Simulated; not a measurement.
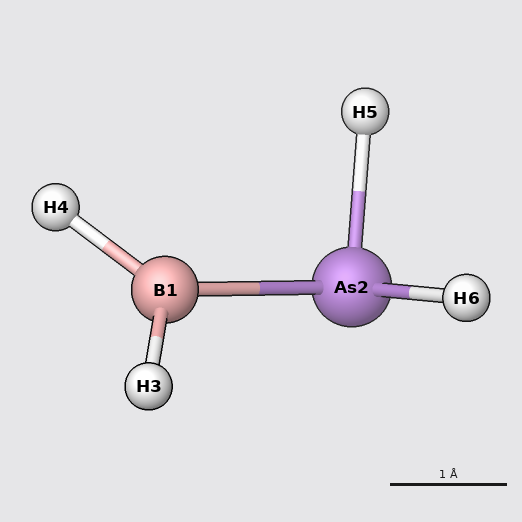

Figure made from data computed with an electronic-structure code.

Orthographic view with a scale bar. Geometry: atoms displaced at random (about 0.015 Å) from a stationary point of GFN2-xTB.

Write Cartesian coordinates in Å in the frame of the picture: x to the right, y up, z towards the viewer, origin at the mean of the atomic positions.

```xyz
6
AsBH4
B   -0.81  -0.23   0.29
As   0.80  -0.20  -0.87
H   -0.95  -1.06   1.13
H   -1.75   0.48   0.06
H    0.92   1.31  -0.87
H    1.79  -0.30   0.26
```

Cost: the CCSD(T)/def2-TZVPP run behind this (6 atoms in its input) took 59 s of wall time on 4 threads (processor not recorded). The program was a development build.
